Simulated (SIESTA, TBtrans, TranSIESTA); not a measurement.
# 7 atomic layers of AlP(001), P-terminated, between Pt(100) leads (relaxed at zero bias, lead layers held): electron transport, part 2 of 4

Aim: how much does the transmission of 7 atomic layers of AlP(001), P-terminated, between Pt(100) leads (relaxed at zero bias, lead layers held) hang on the level of theory, and what does each level cost? The current runs along the third cell vector; the first and last atoms are layers of the leads.

SIESTA 5.4.2, TranSIESTA 5.4.2 and TBtrans 5.4.2; PBE, numerical atomic orbitals (DZP), PseudoDojo norm-conserving files converted to PSML; other levels are named step by step (the session's first sound run).

So far. Step 2 (Relaxation with the leads held): The path lists 5 of the run's 6 geometries; the energy of the last one is missing from the table. From the first geometry to the last the energy changes by -0.417 eV. Step 3 (One principal layer of the lead): SIESTA lists orbital radii in bohr. The longest on the lead's atoms, 6.39 bohr, is 3.38 Å, so two such orbitals overlap up to 6.77 Å; the nearest atoms of layers two apart are 10.12 Å apart.

### Step 4. The junction at zero bias

This step: PBE, numerical atomic orbitals (DZP), PseudoDojo norm-conserving files converted to PSML; open system by non-equilibrium Green functions (TranSIESTA 5.4.2).

System of this step: 7 atomic layers of AlP(001), P-terminated, between Pt(100) leads as built, then relaxed. The cell holds 33 atoms: 26 Pt, 4 P and 3 Al. Its edges and angles: a = 3.970 Å, b = 3.970 Å, c = 35.016 Å, α = 90.0°, β = 90.0°, γ = 90.0°. Regions: left electrode layer, 8 atoms (8 Pt); scattering region, 17 atoms (10 Pt, 4 P and 3 Al); right electrode layer, 8 atoms (8 Pt). The structure's axis is c.

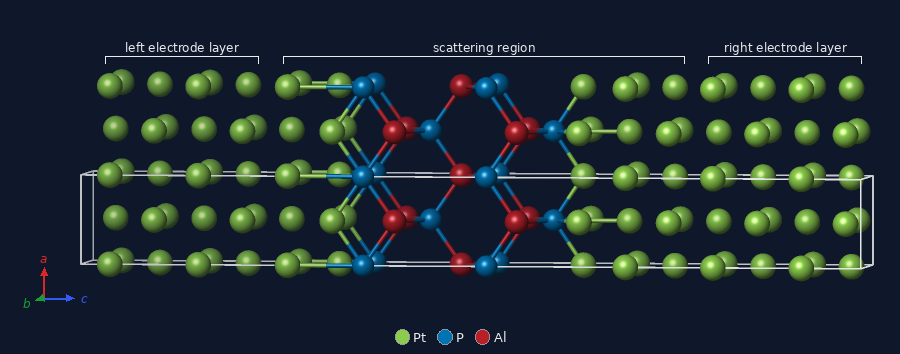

The cell of this step (platinum green, phosphorus blue, aluminium red). 2×1×1 cells are drawn. Some periodic images of atoms are drawn too.

The scattering region is made self-consistent with the leads attached; the density comes from a contour in the complex plane, and the charge is free to flow in or out.

DEV.fdf

```
SystemLabel DEV
NumberOfAtoms 33
NumberOfSpecies 3
%block ChemicalSpeciesLabel
  1 78 Pt
  2 15 P
  3 13 Al
%endblock ChemicalSpeciesLabel
LatticeConstant 1.0 Ang
%block LatticeVectors
  3.970000 0.000000 0.000000
  0.000000 3.970000 0.000000
  0.000000 0.000000 35.016399
%endblock LatticeVectors
AtomicCoordinatesFormat Ang
%block AtomicCoordinatesAndAtomicSpecies
  0.000000 0.000000 0.992500 1
  1.985000 1.985000 0.992500 1
  1.985000 0.000000 2.977500 1
  0.000000 1.985000 2.977500 1
  0.000000 0.000000 4.962500 1
  1.985000 1.985000 4.962500 1
  1.985000 0.000000 6.947500 1
  0.000000 1.985000 6.947500 1
  -0.000000 -0.000000 8.976931 1
  1.985000 1.985000 8.897563 1
  1.985000 0.000000 10.979629 1
  -0.000000 1.985000 11.042758 1
  0.000000 0.000000 12.371190 2
  1.985000 0.000000 13.773152 3
  1.985000 1.985000 15.132441 2
  0.000000 1.985000 16.515740 3
  0.000000 0.000000 17.899025 2
  1.985000 0.000000 19.258796 3
  1.985000 1.985000 20.661351 2
  1.985000 -0.000000 22.056997 1
  -0.000000 1.985000 21.988830 1
  -0.000000 -0.000000 24.139777 1
  1.985000 1.985000 24.059997 1
  1.985000 -0.000000 26.081417 1
  -0.000000 1.985000 26.103558 1
  0.000000 0.000000 28.068899 1
  1.985000 1.985000 28.068899 1
  1.985000 0.000000 30.053899 1
  0.000000 1.985000 30.053899 1
  0.000000 0.000000 32.038899 1
  1.985000 1.985000 32.038899 1
  1.985000 0.000000 34.023899 1
  0.000000 1.985000 34.023899 1
%endblock AtomicCoordinatesAndAtomicSpecies
XC.Functional GGA
XC.Authors PBE
PAO.BasisSize DZP
PAO.EnergyShift 0.01 Ry
PAO.SplitNorm 0.15
Mesh.Cutoff 300 Ry
ElectronicTemperature 300 K
Spin non-polarized
MaxSCFIterations 200
SCF.MustConverge true
SCF.DM.Tolerance 0.002
SCF.H.Tolerance 0.03 eV
TS.SCF.DM.Tolerance 0.0001
TS.SCF.H.Tolerance 2.205e-04 Ry
SCF.Mixer.Method Pulay
SCF.Mixer.Weight 0.05
SCF.Mixer.History 10
WriteMullikenPop 1
%block kgrid.MonkhorstPack
  8 0 0 0.0
  0 8 0 0.0
  0 0 2 0.0
%endblock kgrid.MonkhorstPack
%block TS.Elecs
  Left
  Right
%endblock TS.Elecs
%block TS.Elec.Left
  HS ELEC.TSHS
  DM-init bulk
  chemical-potential Left
  semi-inf-direction -A3
  electrode-position 1
  bulk true
  Eta 0.0001 eV
  Out-of-core true
  tbt.Out-of-core false
%endblock TS.Elec.Left
%block TS.Elec.Right
  HS ELEC.TSHS
  DM-init bulk
  chemical-potential Right
  semi-inf-direction +A3
  electrode-position end -1
  bulk true
  Eta 0.0001 eV
  Out-of-core true
  tbt.Out-of-core false
%endblock TS.Elec.Right
%block TS.ChemPots
  Left
  Right
%endblock TS.ChemPots
%block TS.ChemPot.Left
  mu V/2
  contour.eq
    begin
      C-Left
      T-Left
    end
%endblock TS.ChemPot.Left
%block TS.Contour.C-Left
  part circle
  from -120.0 eV + V/2 to -10 kT + V/2
  points 40
  method g-legendre
%endblock TS.Contour.C-Left
%block TS.Contour.T-Left
  part tail
  from prev to inf
  points 10
  method g-fermi
%endblock TS.Contour.T-Left
%block TS.ChemPot.Right
  mu -V/2
  contour.eq
    begin
      C-Right
      T-Right
    end
%endblock TS.ChemPot.Right
%block TS.Contour.C-Right
  part circle
  from -120.0 eV - V/2 to -10 kT - V/2
  points 40
  method g-legendre
%endblock TS.Contour.C-Right
%block TS.Contour.T-Right
  part tail
  from prev to inf
  points 10
  method g-fermi
%endblock TS.Contour.T-Right
TS.Elecs.Neglect.Principal true
TS.Contours.Eq.Pole 2.5 eV
%block TS.Contours.nEq
  neq
%endblock TS.Contours.nEq
%block TS.Contour.nEq.neq
  part line
  from -|V|/2 - 5 kT to |V|/2 + 5 kT
  delta 0.02 eV
  method mid-rule
%endblock TS.Contour.nEq.neq
Diag.ParallelOverK true
SaveElectrostaticPotential true
DM.UseSaveDM true
SolutionMethod transiesta
TS.Voltage 0 eV
TS.SCF.dQ.Converge false
TS.Contours.nEq.Eta 0.005 eV
```

Launch:

```sh
$ OMP_NUM_THREADS=1 mpirun -n 4 siesta DEV.fdf > dzp.scf0.out
```

What it wrote:

```text
[set-up: chosen lines alone; mixer, timer, moment and ruler lines and repeats of a warning are left out throughout]
                           *  WELCOME TO SIESTA  *
reinit: Reading from file DEV.fdf
reinit: System Label: DEV
Semicore shell(s) with  8 electrons included in the valence for Pt
# WARNING: This information might be incomplete!
siesta: System type = bulk
initatomlists: Number of atoms, orbitals, and projectors:     33   585   958
redata: Spin configuration                          = none
redata: Mesh Cutoff                                 =   300.0000 Ry
redata: Max. number of SCF Iter                     =      200
Total number of electrons:   497.000000
siesta: k-grid: Number of k-points = 77
Electrode: Left has very few k-points in the semi-infinite direction, at least 20 is recommended.
ts: Voltage                                         =    0.0000 Volts
ts: Electronic temperature                          =  300.000000 K
ts: Solution method                                 =    BTD
ts:           >> Electrodes <<
ts: >> Left
ts:   Semi-infinite direction for electrode         = negative wrt. E3
ts:   Chemical shift                                =    0.000000 eV
ts:   Electronic temperature                        =  300.000000 K
ts:   Bulk H, S in electrode region                 =    T
ts: >> Right
ts:   Semi-infinite direction for electrode         = positive wrt. E3
ts:   Chemical shift                                =    0.000000 eV
ts:   Electronic temperature                        =  300.000000 K
ts:   Bulk H, S in electrode region                 =    T
ts:            >> Residual contour <<
ts:    Number of poles                              =   16
ts:          >> Equilibrium contour <<
 Left principal cell is perfect!
 Right principal cell is perfect!
Attempting to read DM, EDM from TSDE file... Failed...
Attempting to read DM from file... Failed...
transiesta: Initialization run using siesta
InitMesh: MESH = 48 x 48 x 384 = 884736
InitMesh: Mesh cutoff (required, used) =   300.000   332.370 Ry
[...]
iscf     Eharris(eV)        E_KS(eV)     FreeEng(eV)     dDmax    Ef(eV) dHmax(eV)
   scf:    1   -82381.067559   -89673.749763   -89673.835144  1.075307  0.094491728.020301
   scf:    2   205645.700658    -4021.145824    -4021.175407 29.317393 15.181560**********
   scf:    3  -117707.041788   -88701.747156   -88701.794176 29.401271  0.329529820.280025
   scf:    4   -93246.102318   -93248.665636   -93248.755281  0.443350  0.013837 31.187408
   scf:    5   -92979.132720   -93190.843671   -93190.939139  0.143461  0.002440 79.356294
   scf:    6   -93220.198309   -93247.152805   -93247.242258  0.152026 -0.147395 70.208398
   scf:    7   -93001.114572   -93208.528389   -93208.632633  0.187106 -0.518667 79.866481
   scf:    8   -93303.408368   -93268.476123   -93268.580173  0.128380 -0.814793 49.053504
   scf:    9   -91675.821294   -92819.384417   -92819.473047  0.424403 -1.321486239.486416
   scf:   10   -93404.446608   -93276.416452   -93276.520912  0.228971 -2.136550 62.297871
   scf:   11   -91090.104859   -92642.726897   -92642.803366  0.229376 -2.659759283.760469
   scf:   12   -93471.056130   -93271.539041   -93271.654429  0.188132 -2.509669 55.536856
[... 47 further cycles ...]
ts-scf:   36  -112939.880438  -112940.446144  -112940.446144  0.008432 -2.745204  0.047118
ts-q:         D        E1        C1        E2        C2         dQ
ts-q:   207.752   142.615     1.254   142.615     1.381  0.210E-02
ts-scf:   37  -112940.496031  -112940.471096  -112940.471096  0.002621 -2.745204  0.031066
ts-q:   207.752   142.615     1.253   142.615     1.381  0.660E-03
ts-scf:   38  -112940.423665  -112940.447545  -112940.447545  0.000312 -2.745204  0.023212
ts-q:   207.752   142.615     1.253   142.615     1.381  0.123E-02
ts-scf:   39  -112940.448767  -112940.448100  -112940.448100  0.000371 -2.745204  0.011027
ts-q:   207.752   142.615     1.253   142.615     1.381  0.890E-03
ts-scf:   40  -112940.430949  -112940.439559  -112940.439559  0.000318 -2.745204  0.018242
ts-q:   207.752   142.615     1.253   142.615     1.381  0.946E-03
ts-scf:   41  -112940.453859  -112940.446704  -112940.446704  0.000302 -2.745204  0.017983
ts-q:   207.753   142.615     1.253   142.615     1.381  0.182E-02
ts-scf:   42  -112940.503816  -112940.475178  -112940.475178  0.000262 -2.745204  0.013618
ts-q:   207.753   142.615     1.253   142.615     1.381  0.158E-02
ts-scf:   43  -112940.474265  -112940.474746  -112940.474746  0.000183 -2.745204  0.005268
ts-q:   207.753   142.615     1.253   142.615     1.381  0.151E-02
ts-scf:   44  -112940.474881  -112940.474821  -112940.474821  0.000125 -2.745204  0.003410
ts-q:   207.753   142.615     1.253   142.615     1.381  0.154E-02
ts-scf:   45  -112940.477107  -112940.475961  -112940.475961  0.000168 -2.745204  0.003389
ts-q:   207.753   142.615     1.253   142.615     1.381  0.153E-02
ts-scf:   46  -112940.472974  -112940.474469  -112940.474469  0.000094 -2.745204  0.004668
ts-q:   207.753   142.615     1.253   142.615     1.381  0.146E-02
ts-scf:   47  -112940.467557  -112940.471020  -112940.471020  0.000094 -2.745204  0.001851
SCF Convergence by DM+H criterion
max |DM_out - DM_in|         :     0.0000943814
max |H_out - H_in|      (eV) :     0.0018509171
     Q(TS) - Q(dev)          :     0.0014622201
SCF cycle converged after 47 iterations
[...]
siesta: E_KS(eV) =           -93310.2137
[...]
Max    3.550301    constrained
[...]
Max    3.550301    constrained
[...]
transiesta: Charge distribution, target =    497.00000
Total charge                  [Q]  :    497.00146
Device                        [D]  :    207.75259
Left                          [E1] :   142.61487
Left                 / device [C1] :     1.25306
Right                         [E2] :   142.61487
Right                / device [C2] :     1.38093
Other                         [O]  :      1.38513
Excess charge                [dQ]  :  1.46222E-03
[...]
siesta: Final energy (eV):
siesta:  Band Struct. =  -15775.190054
siesta:       Kinetic =   26681.143516
siesta:       Hartree =  187615.992793
siesta:         Edftu =       0.000000
siesta:       Eso     =       0.000000
siesta:    Ext. field =       0.000000
siesta:         Exch. =  -16060.209037
siesta:         Corr. =   -1056.011457
siesta:     Bulk bias =       0.000000
siesta:   Exch.-corr. =  -17116.220494
siesta:  Ion-electron = -405310.072220
siesta:       Ion-ion =  114818.942720
siesta:       Ekinion =       0.000000
siesta: D3 dispersion =       0.000000
siesta:         Total =  -93310.213685
ts:         E-dN  =       0.000000
ts:     Band Stru =   -6238.764872
ts:       Kinetic =   10497.873113
ts:      Ion-elec = -408757.059151
ts:         Total = -112940.471020
siesta:         Fermi =      -2.745204
[...]
WARNING: BASIS_ENTHALPY and BASIS_HARRIS_ENTHALPY files are deprecated. They will be removed in future releases.
[...]
Job completed
Job completed
```

Wall time 23 min (4 MPI ranks of Arm Neoverse V1, shared host); peak memory 1.5 GiB.

Numbers from this step:

| Item | Value |
| --- | --- |
| orbitals | 585 |
| excess charge of the open region | 0.00146 e |

The open region is not held to a fixed charge; it ends 0.0015 electron over neutrality, which is small.

### Step 5. T(E) at 0 V

This step: PBE, numerical atomic orbitals (DZP), PseudoDojo norm-conserving files converted to PSML; open system by non-equilibrium Green functions (TBtrans 5.4.2).

With the Hamiltonian fixed, the transmission follows on an energy grid along the real axis; no further self-consistency is needed.

TBT.fdf

```
TS.Voltage 0 eV
%block TBT.k
  14 0 0 0.0
  0 14 0 0.0
  0 0 1 0.0
%endblock TBT.k
%block TBT.Contour.line
  from -0.62 eV to 0.62 eV
  delta 0.04 eV
  method mid-rule
%endblock TBT.Contour.line
TBT.T.Bulk true
TBT.DOS.Gf true
TBT.T.Eig 0
TBT.Elecs.Eta 0.0001 eV
%include DEV.fdf
```

Launch:

```sh
$ OMP_NUM_THREADS=1 mpirun -n 4 tbtrans TBT.fdf > dzp.tbt0.out
```

What it wrote:

```text
[set-up: chosen lines alone; mixer, timer, moment and ruler lines and repeats of a warning are left out throughout]
                           *  WELCOME TO TBtrans  *
reinit: Reading from file TBT.fdf
reinit: System Label: DEV
tbt: Number of transport k-points = 100
tbt: Electronic temperature (reference)             =  300.0000 K
tbt: No applied bias
tbt:           >> Electrodes <<
tbt: >> Left
tbt:   Chemical shift                               =    0.000000 eV
tbt:   Electronic temperature                       =  300.000000 K
tbt:   Electrode self-energy imaginary Eta          =  0.1000E-03 eV
tbt: >> Right
tbt:   Chemical shift                               =    0.000000 eV
tbt:   Electronic temperature                       =  300.000000 K
tbt:   Electrode self-energy imaginary Eta          =  0.1000E-03 eV
ts:              >> TBtrans contour <<
 Left principal cell is perfect!
 Right principal cell is perfect!
Region (17): [A]-device
  [ 9 -- 25 ]
  [ 1 -- 8 ]
  [ 9 -- 14 ]
  [ 26 -- 33 ]
  [ 18 -- 25 ]
Region (3): [TRI] device region
tbt: [memory] sum of electrode and sparse: 13.253 MB
tbt: Estimated file size of DEV.TBT.nc: 6.963 MB
[...]
Currents (ensure entire Fermi function window):
Left -> Right, V [V] / I [A]:  0.00000     V /  0.00000     A
Left -> Right, V [V] / P [W]:  0.00000     V /  0.00000     W
```

The job ended after 5.1 min (4 MPI ranks; peak memory 0.23 GiB).

Numbers from this step:

```yaml
transmission_at_the_fermi_level_a_spin_zone_mean: 0.1026
channels_of_the_lower_lead: 4.118
conductance: 0.1092 G₀
junction_conductance: 5.37e13 S/m²
```

One spin. Transmission against energy, zero at the Fermi level:

```
energy (eV)  transmission
     -0.600        0.0316
     -0.480        0.0305
     -0.320        0.0354
     -0.200        0.0570
     -0.080         0.122
      0.000         0.103
      0.080         0.133
      0.200         0.145
      0.320         0.128
      0.480        0.0449
      0.560        0.0583
      0.600        0.0454
```

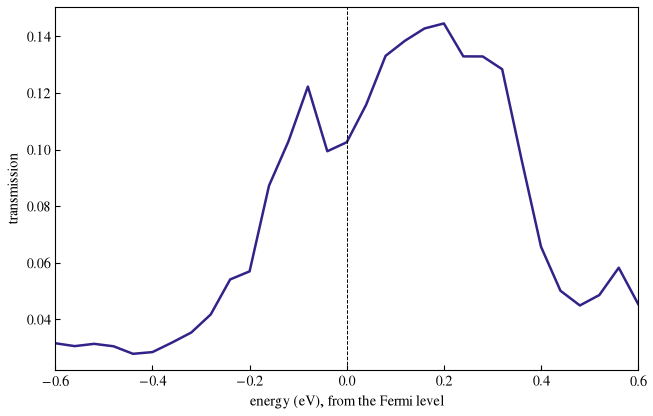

Transmission against energy.

At the mean Fermi level; k in fractions of b1, b2. Transmission by k, the first 40 of 100 rows:

```csv
k1,k2,weight,t
-0.4286,0,0.0102,0.01898
-0.3571,0,0.0102,0.02895
-0.2857,0,0.0102,0.03799
-0.2143,0,0.0102,0.04985
-0.1429,0,0.0102,0.08747
-0.07143,0,0.0102,0.1118
0,0,0.005102,0.1152
0.5,0,0.005102,0.01368
-0.4286,0.07143,0.0102,0.09483
-0.3571,0.07143,0.0102,0.07104
-0.2857,0.07143,0.0102,0.05873
-0.2143,0.07143,0.0102,0.1678
-0.1429,0.07143,0.0102,0.005573
-0.07143,0.07143,0.0102,0.03405
0,0.07143,0.0102,0.1062
0.07143,0.07143,0.0102,0.03405
0.1429,0.07143,0.0102,0.005573
0.2143,0.07143,0.0102,0.1678
0.2857,0.07143,0.0102,0.05873
0.3571,0.07143,0.0102,0.07104
0.4286,0.07143,0.0102,0.09483
0.5,0.07143,0.0102,0.1055
-0.4286,0.1429,0.0102,0.04969
-0.3571,0.1429,0.0102,0.02817
-0.2857,0.1429,0.0102,0.02661
-0.2143,0.1429,0.0102,0.2293
-0.1429,0.1429,0.0102,0.7397
-0.07143,0.1429,0.0102,0.007277
0,0.1429,0.0102,0.0821
0.07143,0.1429,0.0102,0.007277
0.1429,0.1429,0.0102,0.7397
0.2143,0.1429,0.0102,0.2293
0.2857,0.1429,0.0102,0.02661
0.3571,0.1429,0.0102,0.02817
0.4286,0.1429,0.0102,0.04969
0.5,0.1429,0.0102,0.06252
-0.4286,0.2143,0.0102,0.002688
-0.3571,0.2143,0.0102,0.01019
-0.2857,0.2143,0.0102,0.05045
-0.2143,0.2143,0.0102,0.1331
```

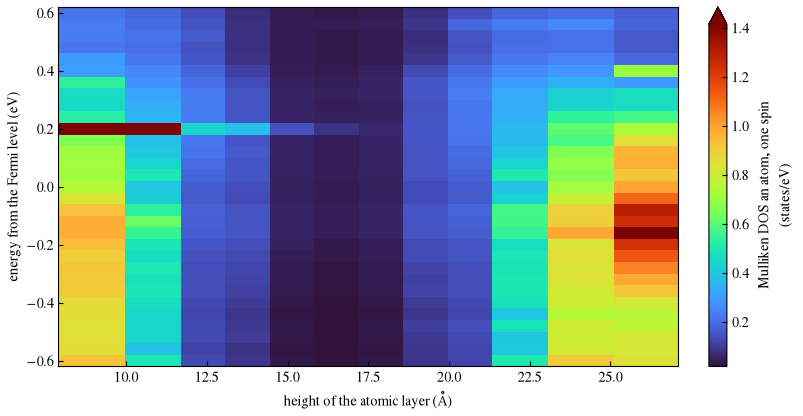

Mulliken DOS an atom, one spin over height of the atomic layer and energy from the Fermi level.

One spin. Table of open channels of the lead by energy, zero at the Fermi level:

| energy (eV) | open channels of the lead |
| --- | --- |
| -0.600 | 4.26 |
| -0.520 | 4.26 |
| -0.400 | 4.26 |
| -0.320 | 4.53 |
| -0.240 | 4.79 |
| -0.120 | 4.89 |
| -0.040 | 4.44 |
| 0.000 | 4.12 |
| 0.040 | 3.74 |
| 0.120 | 3.07 |
| 0.240 | 2.45 |
| 0.320 | 2.37 |
| 0.400 | 1.86 |
| 0.520 | 1.58 |
| 0.600 | 1.62 |

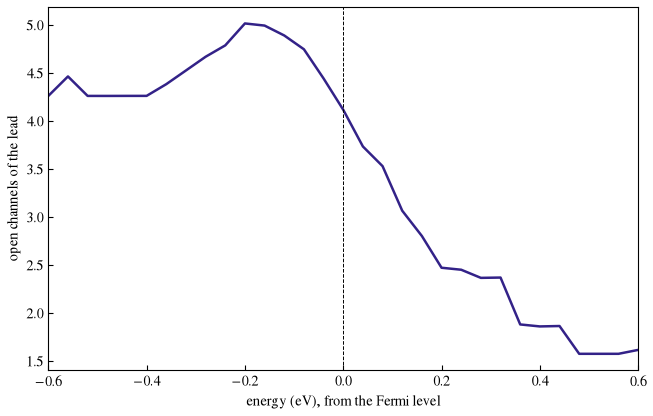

Open channels of the lead against energy.

One spin; device region. Table of density of states, device by energy, zero at the Fermi level; read off at these points:

| energy (eV) | density of states, device (states/eV) |
| --- | --- |
| -0.600 | 7.81 |
| -0.520 | 7.11 |
| -0.400 | 7.38 |
| -0.320 | 7.99 |
| -0.240 | 8.33 |
| -0.160 | 9.72 |
| -0.120 | 9.42 |
| -0.040 | 7.85 |
| 0.000 | 7.23 |
| 0.040 | 7.36 |
| 0.120 | 7.09 |
| 0.200 | 14.9 |
| 0.240 | 5.56 |
| 0.320 | 4.93 |
| 0.400 | 4.34 |
| 0.520 | 2.52 |
| 0.600 | 2.42 |

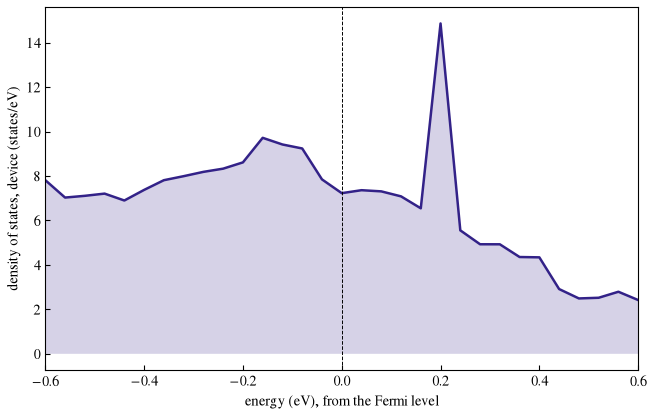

Density of states, device against energy.

The conductance is 0.109 G0. By hand: With G0 = 2e²/h = 77.48 µS, G = 0.109 × 77.48 µS = 8.46 µS, a resistance of 118 kΩ a cell. Per area that is a resistance of 0.0186 Ω µm².

### Step 6. The junction at zero bias, case periodic cell

This step: PBE, numerical atomic orbitals (DZP), PseudoDojo norm-conserving files converted to PSML; periodic run of the junction (SIESTA 5.4.2).

Changed here: periodic cell. A periodic run needs no contour and no self-energies in its cycle; at zero bias it agrees with the open one where the leads screen well.

Edit DEV.fdf of step 4 so:

```diff
@@ -60,6 +60,4 @@
 SCF.MustConverge true
-SCF.DM.Tolerance 0.002
-SCF.H.Tolerance 0.03 eV
-TS.SCF.DM.Tolerance 0.0001
-TS.SCF.H.Tolerance 2.205e-04 Ry
+SCF.DM.Tolerance 0.0001
+SCF.H.Tolerance 0.001 eV
 SCF.Mixer.Method Pulay
@@ -157,5 +155,3 @@
 DM.UseSaveDM true
-SolutionMethod transiesta
-TS.Voltage 0 eV
-TS.SCF.dQ.Converge false
-TS.Contours.nEq.Eta 0.005 eV
+SolutionMethod diagon
+TS.HS.Save true
```

Launch:

```sh
$ OMP_NUM_THREADS=1 mpirun -n 4 siesta DEV.fdf > periodic.scf0.out
```

What it wrote:

```text
[...]
initatomlists: Number of atoms, orbitals, and projectors:     33   585   958
siesta: k-grid: Number of k-points = 77
Attempting to read DM from file... Failed...
InitMesh: MESH = 48 x 48 x 384 = 884736
[...]
iscf     Eharris(eV)        E_KS(eV)     FreeEng(eV)     dDmax    Ef(eV) dHmax(eV)
[...]
scf:   31   -93310.429463   -93310.429477   -93310.546147  0.000132 -2.551491  0.007392
   scf:   32   -93310.429452   -93310.429465   -93310.546152  0.000218 -2.551912  0.004853
   scf:   33   -93310.429446   -93310.429456   -93310.546154  0.000159 -2.552161  0.002580
   scf:   34   -93310.429466   -93310.429461   -93310.546155  0.000028 -2.552135  0.000731
[...]
SCF Convergence by DM+H criterion
max |DM_out - DM_in|         :     0.0000281772
max |H_out - H_in|      (eV) :     0.0007314199
SCF cycle converged after 34 iterations
siesta:         Total =  -93310.429461
siesta:         Fermi =      -2.552135
Job completed
```

It took 9.6 min on 4 MPI ranks; peak memory 1.5 GiB.

Counted from each run's Fermi level, the end layer's on-site energies lie 0.012 eV from those of the bulk electrode, a small step on average.

(Continued in part 3 of 4.)

[Logs are printed without paths, hosts, clocks, repeated set-up lines and the standing remarks that a program may print on its own settings, such as how far it seeks lower states.]

[Hosts, paths, dates, database ids (printed as entryN), source tags and the programs' standing remarks are cut or masked in the printed files.]

[The hand estimate by Mott's formula is printed only where it lies within 25 % of the full integral.]
